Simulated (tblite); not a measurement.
# B2GeH6 (SMILES B[BH][GeH3]): GFN2-xTB

Aim: the energy change on altering one bond length of B2GeH6 at GFN2-xTB, from 2 runs. The job is set up through a Python script.

Program for the calculation: tblite 0.8.0.

15 further runs of the same task are left out: 15 set aside as unsound or not needed.

## (1) The system as given

The species is B2GeH6 (9 atoms), meant as a singlet with charge 0. SMILES: `B[BH][GeH3]`. Geometry: optimised at GFN2-xTB.

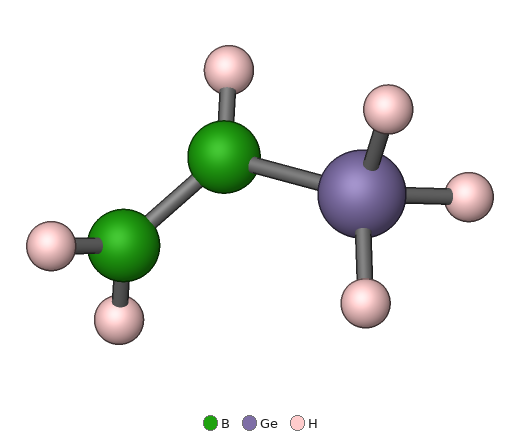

The structure, seen from a chosen angle (boron green, germanium purple, hydrogen pink).

## (2) Vibrational wavenumbers at GFN2-xTB

Contents of start.xyz:

```xyz
9

B     -0.817869     0.845949    -1.329538
B      0.329761     0.787532    -0.222611
Ge     0.431909    -0.841095     0.967773
H     -0.688034     0.395819    -2.407205
H     -1.892725     1.268474    -1.113014
H      1.152819     1.592045     0.001063
H      1.744084    -1.571489     0.892349
H     -0.570403    -1.942185     0.776289
H      0.310449    -0.535050     2.434884
```

Contents of calc.py:

```python
import json
import numpy as np
from tblite.interface import Calculator
from tblite.interface import symbols_to_numbers
from ase.data import atomic_masses

symbols = list(map(str, np.loadtxt("start.xyz", skiprows=2, usecols=0, dtype=str, ndmin=1)))
numbers = np.array(symbols_to_numbers(symbols))
positions = np.loadtxt("start.xyz", skiprows=2, usecols=(1, 2, 3), ndmin=2) / 0.52917721

calculator = Calculator("GFN2-xTB", numbers, positions, charge=0, uhf=0)
calculator.set("verbosity", 0)
calculator.set("accuracy", 0.01)
res = calculator.singlepoint()
h = 0.005  # bohr
n = positions.size
H, D = np.zeros((n, n)), np.zeros((n, 3))
for a in range(n):
    g, d = [], []
    for sign in (1, -1):
        x = positions.ravel().copy()
        x[a] += sign * h
        calculator.update(x.reshape(-1, 3))
        y = calculator.singlepoint()
        g.append(y.get('gradient').ravel())
        d.append(y.get('dipole'))
    H[a], D[a] = (g[0] - g[1]) / (2 * h), (d[0] - d[1]) / (2 * h)
mass = np.repeat(atomic_masses[numbers], 3)
H = (H + H.T) / 2 / np.sqrt(np.outer(mass, mass))
# project out translations and rotations
com = positions - atomic_masses[numbers] @ positions / atomic_masses[numbers].sum()
T = [np.tile(v, len(numbers)) for v in np.eye(3)] + [np.cross(com, v).ravel() for v in np.eye(3)]
U, sv, _ = np.linalg.svd((np.array(T) * np.sqrt(mass)).T)
Q = U[:, (sv > 1e-3 * sv.max()).sum():]
w, V = np.linalg.eigh(Q.T @ H @ Q)
freq = np.sign(w) * np.sqrt(np.abs(w)) * 5140.487
inten = (((Q @ V).T / np.sqrt(mass)) @ D) ** 2
inten = inten.sum(axis=1) * 974.88
print(f"E = {res.get('energy'):.8f} Eh, max gradient {np.abs(res.get('gradient')).max():.2e} Eh/bohr")
print("mode   frequency/cm^-1   IR/(km/mol)")
for i, (v, s) in enumerate(zip(freq, inten), 1):
    print(f"{i:4d} {v:14.2f} {s:14.3f}")
zpe = freq[freq > 0].sum() / 2 / 219474.63
print(f"imaginary modes: {(freq < -10).sum()}, zero-point energy {zpe:.6f} Eh = {zpe * 627.5095:.4f} kcal/mol")
out = {k: np.asarray(res.get(k)).tolist() for k in ("energy", "gradient", "charges", "dipole", "orbital-energies", "orbital-occupations")}
out.update(symbols=symbols, positions=(positions * 0.529177210903).tolist(), frequencies=freq.tolist(), intensities=inten.tolist(), zpe=zpe)
json.dump(out, open("results.json", "w"))
```

Command:

```sh
$ python calc.py
```

The log of the run:

```text
E = -7.39532278 Eh, max gradient 1.34e-05 Eh/bohr
mode   frequency/cm^-1   IR/(km/mol)
   1          76.92          0.347
   2         121.07          0.948
   3         287.05          6.668
   4         361.17         16.925
   5         413.72         40.141
   6         454.46         21.918
   7         516.40          4.068
   8         717.20         30.318
   9         739.71        104.234
  10         826.28        425.870
  11         866.10         89.238
  12         894.64        151.080
  13         905.93        143.057
  14         995.39          0.988
  15        1163.10          2.487
  16        1938.77        246.497
  17        2013.82        520.037
  18        2029.69        531.248
  19        2592.80         91.786
  20        2604.80        100.268
  21        2617.95         77.831
imaginary modes: 0, zero-point energy 0.052710 Eh = 33.0759 kcal/mol
```

Run time: 0.75 s. Hardware: 1 thread of Intel Xeon at 2.50GHz (Skylake/Cascade Lake), shared host.

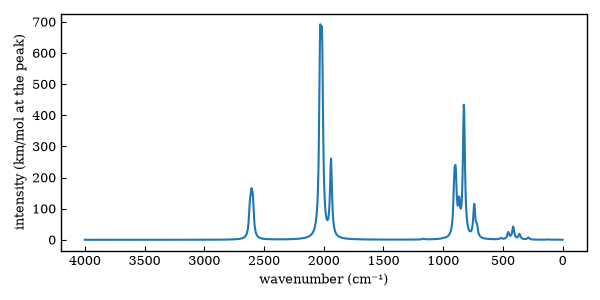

Harmonic infrared spectrum, unscaled, lines broadened by 10 cm⁻¹.

## (3) The distorted shape: energy and gradient at GFN2-xTB

Contents of script.py:

```python
import json
import numpy as np
from tblite.interface import Calculator

symbols = ["B", "B", "Ge", "H", "H", "H", "H", "H", "H"]
numbers = np.array([5, 5, 32, 1, 1, 1, 1, 1, 1])
positions = np.array([  # bohr
    [-0.913316, 1.359465, -2.638999],
    [1.215309, 1.282402, -0.505309],
    [1.423387, -1.809624, 1.723302],
    [-0.615514, 0.515003, -4.670870],
    [-3.581825, 2.348268, -2.154609],
    [2.741131, 2.823323, -0.051680],
    [3.867786, -3.236802, 1.476900],
    [-0.521179, -3.852721, 1.418791],
    [1.311156, -1.254971, 4.508116],
])

calc = Calculator("GFN2-xTB", numbers, positions, charge=0, uhf=0)
calc.set("verbosity", 0)
calc.set("accuracy", 0.1)
calc.add("spin-polarization", 1.0)
sp = calc.singlepoint()

print(f"total energy: {sp.get('energy'):.8f} Eh")
eps = np.atleast_2d(sp.get("orbital-energies")) * 27.211386
occ = np.atleast_2d(sp.get("orbital-occupations"))
filled = occ.sum(axis=0) if eps.shape[0] == 1 else occ[0]
homo = np.nonzero(filled > 0.5)[0].max()
print(f"HOMO {eps[0, homo]:.4f} eV")
if homo + 1 < eps.shape[1]:
    print(f"LUMO {eps[0, homo + 1]:.4f} eV, gap {eps[0, homo + 1] - eps[0, homo]:.4f} eV")
mu = sp.get("dipole") * 2.541746
print(f"dipole: {np.linalg.norm(mu):.4f} D, components " + " ".join(f"{c:.4f}" for c in mu))
q = sp.get("charges")
g = sp.get("gradient")
print("atom     charge      dE/dx        dE/dy        dE/dz   (Eh/bohr)")
for i, s in enumerate(symbols):
    print(f"{s:<2}{i + 1:<3} {q[i]:9.4f} {g[i, 0]:12.7f} {g[i, 1]:12.7f} {g[i, 2]:12.7f}")
print(f"gradient norm {np.linalg.norm(g):.6f} Eh/bohr")
out = {k: np.asarray(sp.get(k)).tolist() for k in ("energy", "gradient", "charges", "dipole", "orbital-energies", "orbital-occupations")}
out.update(symbols=symbols, positions=(positions * 0.529177210903).tolist())
json.dump(out, open("results.json", "w"))
```

Command:

```sh
$ python script.py
```

The log of the run:

```text
total energy: -7.36882880 Eh
HOMO -10.5796 eV
LUMO -7.6196 eV, gap 2.9600 eV
dipole: 1.4368 D, components 0.3967 1.0237 -0.9268
atom     charge      dE/dx        dE/dy        dE/dz   (Eh/bohr)
B 1      0.1728    0.0442425   -0.0165881   -0.0091331
B 2      0.1645    0.0055965   -0.0022380    0.0001357
Ge3      0.0429    0.0004609    0.0007574   -0.0000318
H 4     -0.0689    0.0045331   -0.0020916   -0.0018167
H 5     -0.1246   -0.0542421    0.0203764    0.0098551
H 6     -0.0716   -0.0001385    0.0004094    0.0004753
H 7     -0.0342   -0.0002505   -0.0000316    0.0000622
H 8     -0.0478   -0.0001264   -0.0002277    0.0002145
H 9     -0.0331   -0.0000755   -0.0003662    0.0002387
gradient norm 0.076398 Eh/bohr
```

Run time: 0.35 s. Hardware: 1 thread of Intel Xeon at 2.50GHz (Skylake/Cascade Lake), shared host.

## (4) What came out

Level: GFN2-xTB.

| quantity | value |
| --- | --- |
| first shape: total energy | -7.39532 Eh |
| first shape: dipole moment | 1.56 D |
| first shape: HOMO energy | -10.44 eV |
| first shape: LUMO energy | -7.41 eV |
| first shape: HOMO–LUMO gap | 3.04 eV |
| first shape: largest force on an atom | 0.001 eV/Å |
| first shape: lowest harmonic wavenumber | 77 cm⁻¹ |
| first shape: highest harmonic wavenumber | 2618 cm⁻¹ |
| first shape: zero-point energy | 138.4 kJ/mol |
| distorted shape: total energy | -7.36883 Eh |
| distorted shape: dipole moment | 1.44 D |
| distorted shape: HOMO energy | -10.58 eV |
| distorted shape: LUMO energy | -7.62 eV |
| distorted shape: HOMO–LUMO gap | 2.96 eV |
| distorted shape: largest force on an atom | 3.022 eV/Å |
| energy change with the B1–H5 bond stretched from 1.175 to 1.528 Å | 0.721 eV |

With the B1–H5 bond stretched from 1.175 to 1.528 Å the energy rises by 0.72 eV (16.6 kcal/mol). All 21 modes (first shape) are real, so the shape is a minimum at this level. Mulliken charges (first shape) run from -0.08 on H5 to +0.16 on B2.
